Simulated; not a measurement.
# Run report: SiNH3ClO, geometry relaxation

The run: geometry relaxation of SiNH3ClO, multiplicity 2. Method and program: UKS PBE0-D4/def2-SVP.

The input holds or restrains some coordinates. Figures and captions count atoms from 1; the log counts them from 0 in places.

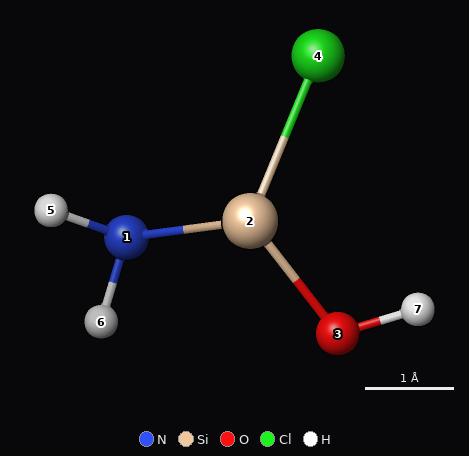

Fig. 1: The structure as given in the input (ball-and-stick view, seen at a tilt; atoms are numbered from 1 in the order of the input). Bond lengths as drawn: Cl–Si 2.10 Å, H–N 1.01 Å, H–O 0.96 Å, N–Si 1.71 Å and O–Si 1.66 Å.

Input
```yaml
crystal:
  periodic: [false, false, false]
  atoms:
    - { symbol: "N", position_ang: [-0.714042, 0.938965, 0.250169] }
    - { symbol: Si, position_ang: [0.397316, -0.180087, -0.421174] }
    - { symbol: O, position_ang: [0.930284, -1.184356, 0.794095] }
    - { symbol: Cl, position_ang: [-0.571878, -1.113571, -2.031632] }
    - { symbol: H, position_ang: [-0.694829, 1.87731, -0.131558] }
    - { symbol: H, position_ang: [-0.45824, 1.228547, 1.188403] }
    - { symbol: H, position_ang: [1.061573, -2.078623, 0.463059] }
magnetization:
  spin_polarized: true
  initial_magnetization: 1
basis:
  gaussian: { orbitals: def2-SVP }
hamiltonian:
  xc: pbe0
  dispersion: d4
output:
  forces: true
relax:
  f_tol: 0.02
  max_steps: 50
  escape_saddle: false
  constraints: [{ sites: [4, 0, 1, 2] }, { sites: [0, 1, 2, 6] }]
```

Machine: 1 thread of Arm Neoverse V2, 24 GiB of memory available, shared host.

Run as:
```bash
dft run input.yaml --threads 1 --pin off --max-ram 2560MiB --backend cpu --events-out ev --progress --plain --runs-dir out
```

Log
```
The last accepted step is kept in [file] (removed where the run ends without a failure and the disk answers)
Engine: dft, aarch64-unknown-linux-gnu
Functional definition: PBE0
  parameter a = 0.25
  parameter kappa = 0.804
  parameter beta = 0.06672455060314922
  exchange = (1 - a)*pbe_x(kappa = kappa, mu = beta*pi^2/3) + a*exact_x
  correlation = pbe_c(beta = beta)
811 factors; integrals over basis functions are off by at most 4.2e-4 eV
mean field evaluation 1: about -23959.5069 eV, gradient 4.6e1 eV
mean field evaluation 2: about -23946.5612 eV, gradient 7.0e1 eV
mean field evaluation 4: about -23967.4339 eV, gradient 2.0e0 eV
mean field evaluation 8: about -23967.4626 eV, gradient 5.3e-2 eV
mean field evaluation 16: about -23967.4627 eV, gradient 7.0e-5 eV
mean field -23967.46267023 eV, -880.7880074014 hartree, gradient 7.0e-5 eV, S^2 0.751978; 0 other end points of the search recorded, 0 dependent functions left out
the calculation of the forces begins
reference -23967.46269341 eV, -880.7880082532 hartree; 25, 24 occupied and 54, 55 virtual orbitals, 811 factors
relax step   1: F+E_penalty+E_count = -23967.59603091 eV  Δ(F+E_penalty+E_count) = +0.000e0 eV  max|allowed force component| = 8.289e-1 eV/Å  Δτ_max = 0.0000 Å  (28 SCF iters, accepted)
these checks for a lower state are left out or cut short: starts, cluster_reference, orbital_swaps, neighbouring_geometries, increment
811 factors; integrals over basis functions are off by at most 5.5e-4 eV
mean field -23967.60180501 eV, -880.7931205103 hartree, gradient 1.3e-5 eV, S^2 0.751987; 0 other end points of the search recorded, 0 dependent functions left out
the calculation of the forces begins
reference -23967.60182808 eV, -880.7931213580 hartree; 25, 24 occupied and 54, 55 virtual orbitals, 811 factors
relax step   2: F+E_penalty+E_count = -23967.73555027 eV  Δ(F+E_penalty+E_count) = -1.395e-1 eV  max|allowed force component| = 5.236e-1 eV/Å  Δτ_max = 0.1575 Å  (31 SCF iters, accepted)
these checks for a lower state are left out or cut short: starts, cluster_reference, orbital_swaps, neighbouring_geometries, increment
811 factors; integrals over basis functions are off by at most 6.6e-4 eV
mean field -23967.66105284 eV, -880.7952978277 hartree, gradient 1.0e-5 eV, S^2 0.751961; 0 other end points of the search recorded, 0 dependent functions left out
the calculation of the forces begins
reference -23967.66107588 eV, -880.7952986745 hartree; 25, 24 occupied and 54, 55 virtual orbitals, 811 factors
relax step   3: F+E_penalty+E_count = -23967.79498189 eV  Δ(F+E_penalty+E_count) = -5.943e-2 eV  max|allowed force component| = 9.540e-1 eV/Å  Δτ_max = 0.1910 Å  (32 SCF iters, accepted)
these checks for a lower state are left out or cut short: starts, cluster_reference, orbital_swaps, neighbouring_geometries, increment
811 factors; integrals over basis functions are off by at most 6.4e-4 eV
mean field evaluation 32: about -23967.6662 eV, gradient 1.6e-2 eV
mean field -23967.67592175 eV, -880.7958442501 hartree, gradient 4.4e-5 eV, S^2 0.751926; 0 other end points of the search recorded, 0 dependent functions left out
the calculation of the forces begins
reference -23967.67594475 eV, -880.7958450953 hartree; 25, 24 occupied and 54, 55 virtual orbitals, 811 factors
relax step   4: F+E_penalty+E_count = -23967.80989805 eV  Δ(F+E_penalty+E_count) = -1.492e-2 eV  max|allowed force component| = 5.596e-1 eV/Å  Δτ_max = 0.0690 Å  (29 SCF iters, accepted)
these checks for a lower state are left out or cut short: starts, cluster_reference, orbital_swaps, neighbouring_geometries, increment
811 factors; integrals over basis functions are off by at most 6.0e-4 eV
mean field -23967.68299812 eV, -880.7961043020 hartree, gradient 5.5e-6 eV, S^2 0.751843; 0 other end points of the search recorded, 0 dependent functions left out
the calculation of the forces begins
reference -23967.68302118 eV, -880.7961051494 hartree; 25, 24 occupied and 54, 55 virtual orbitals, 811 factors
relax step   5: F+E_penalty+E_count = -23967.81650125 eV  Δ(F+E_penalty+E_count) = -6.603e-3 eV  max|allowed force component| = 1.201e-1 eV/Å  Δτ_max = 0.2000 Å  (33 SCF iters, accepted)
these checks for a lower state are left out or cut short: starts, cluster_reference, orbital_swaps, neighbouring_geometries, increment
811 factors; integrals over basis functions are off by at most 6.0e-4 eV
mean field -23967.68603274 eV, -880.7962158222 hartree, gradient 4.3e-5 eV, S^2 0.751851; 0 other end points of the search recorded, 0 dependent functions left out
the calculation of the forces begins
reference -23967.68605576 eV, -880.7962166680 hartree; 25, 24 occupied and 54, 55 virtual orbitals, 811 factors
relax step   6: F+E_penalty+E_count = -23967.81994034 eV  Δ(F+E_penalty+E_count) = -3.439e-3 eV  max|allowed force component| = 3.380e-2 eV/Å  Δτ_max = 0.0864 Å  (27 SCF iters, accepted)
these checks for a lower state are left out or cut short: starts, cluster_reference, orbital_swaps, neighbouring_geometries, increment
811 factors; integrals over basis functions are off by at most 6.0e-4 eV
mean field -23967.68652708 eV, -880.7962339888 hartree, gradient 1.5e-5 eV, S^2 0.751862; 0 other end points of the search recorded, 0 dependent functions left out
the calculation of the forces begins
reference -23967.68655007 eV, -880.7962348336 hartree; 25, 24 occupied and 54, 55 virtual orbitals, 811 factors
relax step   7: F+E_penalty+E_count = -23967.82034642 eV  Δ(F+E_penalty+E_count) = -4.061e-4 eV  max|allowed force component| = 8.611e-3 eV/Å  Δτ_max = 0.0214 Å  (28 SCF iters, accepted)
811 factors; integrals over basis functions are off by at most 6.0e-4 eV
mean field evaluation 64: about -23967.6865 eV, gradient 2.3e-2 eV
```

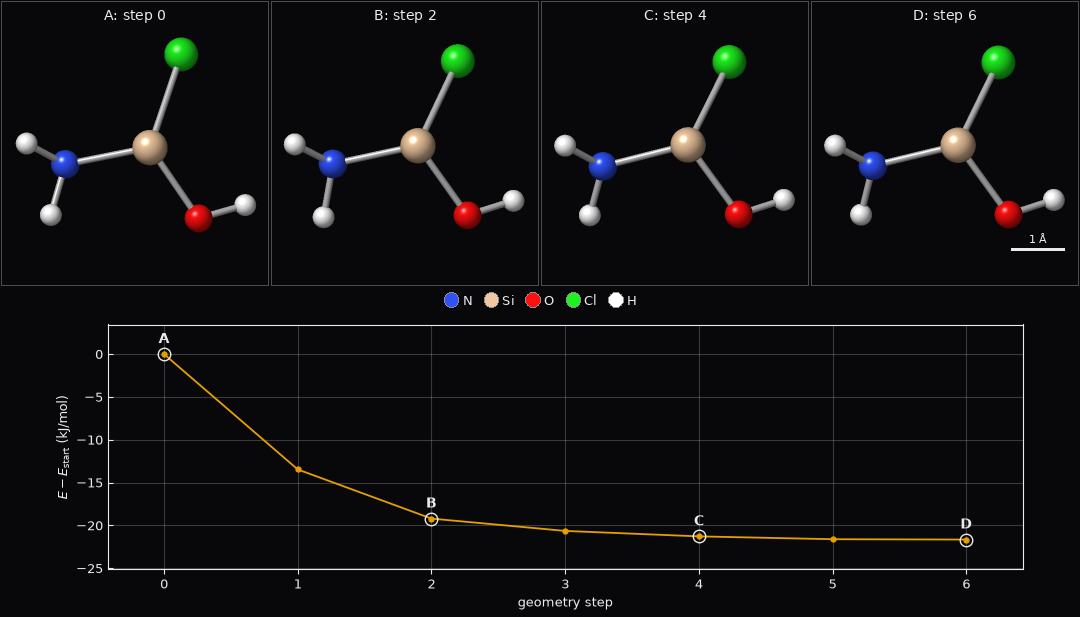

Fig. 2: Frames of the restrained relaxation (ball-and-stick view, seen on its broad side) above the curves, on which the letters mark them (the first geometry is step 0 here and step 1 in the log).

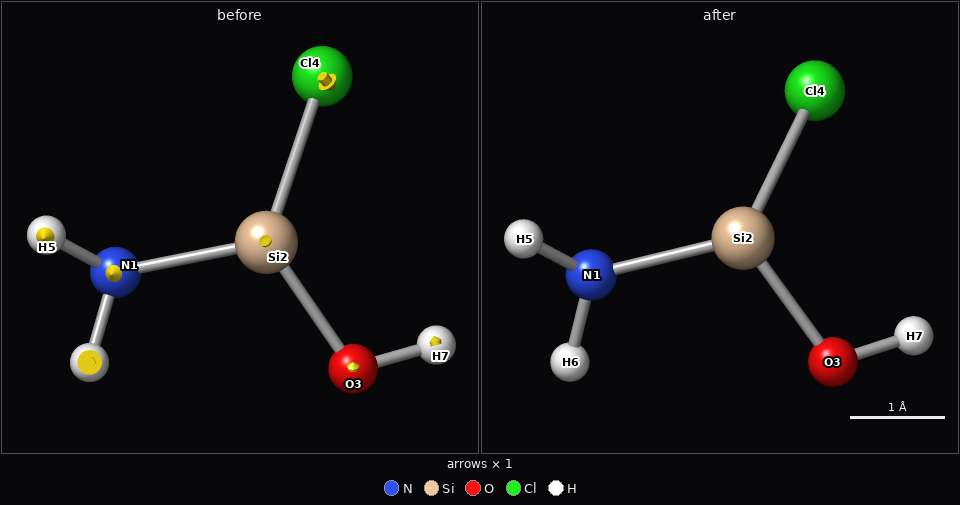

Fig. 3: Before (left) and after (right) the restrained relaxation, at one scale (ball-and-stick view, seen on its broad side). The yellow arrows give the displacements, at true length. The largest move after the best rigid fit is that of H6, 0.34 Å. By element the largest moves are H 0.34 Å, Cl 0.25 Å, N 0.17 Å, Si 0.09 Å, O 0.09 Å. Distances before and after: Si2–Cl4 2.099 → 2.104 Å. Among the angles that change: H5–N1–H6 94.5° → 112.6°, O3–Si2–Cl4 116.1° → 105.8°, Si2–N1–H6 112.6° → 120.0°. The energy falls by 21.6 kJ/mol in 6 geometry steps. The largest force component goes from 0.83 to 0.0086 eV/Å. (Atoms are counted from 1 in the order of the input.)

```
mean field -23967.68652708 eV, -880.7962339888 hartree, gradient 1.5e-5 eV, S^2 0.751862; 1 other end points of the search recorded, 0 dependent functions left out
the calculation of the forces begins
reference -23967.68655007 eV, -880.7962348336 hartree; 25, 24 occupied and 54, 55 virtual orbitals, 811 factors
Total energy: -23967.82036940 eV, -880.8011526034 hartree
Atom 0 at    -0.714042     0.938965     0.250169 Å, force     0.171562    -0.017839     0.031332 eV/Å
Atom 1 at     0.397316    -0.180087    -0.421174 Å, force     0.049681    -0.010956    -0.157092 eV/Å
Atom 2 at     0.930284    -1.184356     0.794095 Å, force    -0.163291     0.110426    -0.057667 eV/Å
Atom 3 at    -0.492535    -1.437259    -1.854423 Å, force     0.006613     0.008611     0.006939 eV/Å
Atom 4 at    -0.694829     1.877310    -0.131558 Å, force    -0.148126     0.065221     0.065328 eV/Å
Atom 5 at    -0.906890     0.927498     1.247432 Å, force     0.003753     0.000494    -0.005297 eV/Å
Atom 6 at     1.061573    -2.078623     0.463059 Å, force     0.079808    -0.155957     0.116458 eV/Å
Dipole moment:     0.066729     0.251373     0.239921 e Å
```

Trajectory as extended XYZ (Å, eV, eV/Å), 7 frames, from step=1 to step=7
```
7
Properties=species:S:1:pos:R:3:forces:R:3 step=1 energy=-23967.59603
N    -0.7140    0.9390    0.2502   -0.0118   0.9795   0.8538
Si    0.3973   -0.1801   -0.4212    0.6302   0.3144  -0.7266
O     0.9303   -1.1844    0.7941   -0.5075  -0.1346  -0.2381
Cl   -0.5719   -1.1136   -2.0316    0.0489  -0.2052   0.2735
H    -0.6948    1.8773   -0.1316   -0.3017   0.0291  -1.1597
H    -0.4582    1.2285    1.1884   -0.0090  -0.7747   0.8289
H     1.0616   -2.0786    0.4631    0.1509  -0.2086   0.1682
7
Properties=species:S:1:pos:R:3:forces:R:3 step=2 energy=-23967.73555
N    -0.7140    0.9390    0.2502    0.1497   0.7123   1.5004
Si    0.3973   -0.1801   -0.4212    0.4008   0.0840  -0.6084
O     0.9303   -1.1844    0.7941   -0.3595  -0.0200  -0.1610
Cl   -0.5908   -1.2390   -1.9383    0.0666  -0.1355   0.1373
H    -0.6948    1.8773   -0.1316   -0.1606   0.0690  -0.5938
H    -0.5458    1.1180    1.2563   -0.2144  -0.5236  -0.4249
H     1.0616   -2.0786    0.4631    0.1174  -0.1862   0.1504
7
Properties=species:S:1:pos:R:3:forces:R:3 step=3 energy=-23967.79498
N    -0.7140    0.9390    0.2502    0.1352   0.1529   1.4030
Si    0.3973   -0.1801   -0.4212    0.1785  -0.1736  -0.4728
O     0.9303   -1.1844    0.7941   -0.1861   0.1277  -0.0421
Cl   -0.5525   -1.4018   -1.8461    0.0480   0.0133   0.0386
H    -0.6948    1.8773   -0.1316   -0.1123   0.1038  -0.0956
H    -0.6759    0.9927    1.2903   -0.1402  -0.0660  -0.9540
H     1.0616   -2.0786    0.4631    0.0769  -0.1581   0.1230
7
Properties=species:S:1:pos:R:3:forces:R:3 step=4 energy=-23967.80990
N    -0.7140    0.9390    0.2502    0.1089   0.0451   0.8607
Si    0.3973   -0.1801   -0.4212    0.1536  -0.1479  -0.3669
O     0.9303   -1.1844    0.7941   -0.1585   0.1440  -0.0230
Cl   -0.5308   -1.4279   -1.8350    0.0121   0.0083  -0.0122
H    -0.6948    1.8773   -0.1316   -0.1196   0.0950  -0.0173
H    -0.7388    0.9662    1.2804   -0.0686   0.0082  -0.5596
H     1.0616   -2.0786    0.4631    0.0720  -0.1527   0.1183
7
Properties=species:S:1:pos:R:3:forces:R:3 step=5 energy=-23967.81650
N    -0.7140    0.9390    0.2502    0.0779   0.0155   0.1327
Si    0.3973   -0.1801   -0.4212    0.1989   0.1306  -0.0735
O     0.9303   -1.1844    0.7941   -0.2092   0.0766  -0.0739
Cl   -0.4282   -1.4289   -1.8936   -0.0752  -0.0268   0.0095
H    -0.6948    1.8773   -0.1316   -0.1331   0.0518   0.0073
H    -0.9340    0.9415    1.2445    0.0524  -0.0921  -0.1201
H     1.0616   -2.0786    0.4631    0.0883  -0.1555   0.1180
7
Properties=species:S:1:pos:R:3:forces:R:3 step=6 energy=-23967.81994
N    -0.7140    0.9390    0.2502    0.1782  -0.0036   0.0325
Si    0.3973   -0.1801   -0.4212    0.0284   0.0339  -0.0994
O     0.9303   -1.1844    0.7941   -0.1593   0.0999  -0.0660
Cl   -0.5030   -1.4281   -1.8505    0.0002  -0.0338  -0.0334
H    -0.6948    1.8773   -0.1316   -0.1516   0.0640   0.0733
H    -0.9276    0.9238    1.2434    0.0225  -0.0029  -0.0256
H     1.0616   -2.0786    0.4631    0.0817  -0.1574   0.1186
7
Properties=species:S:1:pos:R:3:forces:R:3 step=7 energy=-23967.82035
N    -0.7140    0.9390    0.2502    0.1716  -0.0178   0.0313
Si    0.3973   -0.1801   -0.4212    0.0497  -0.0110  -0.1571
O     0.9303   -1.1844    0.7941   -0.1633   0.1104  -0.0577
Cl   -0.4925   -1.4373   -1.8544    0.0066   0.0086   0.0069
H    -0.6948    1.8773   -0.1316   -0.1481   0.0652   0.0653
H    -0.9069    0.9275    1.2474    0.0038   0.0005  -0.0053
H     1.0616   -2.0786    0.4631    0.0798  -0.1560   0.1165
```

Results in brief

```tsv
quantity	value
outcome	converged under the restraints of the input
total energy	−23967.8204 eV
mean-field energy	−23967.6866 eV
⟨S²⟩	0.752
largest force (length of the vector) at the end, held atoms and coordinates included	0.210 eV/Å
wall time	37 s
peak memory	0.2 GiB
```
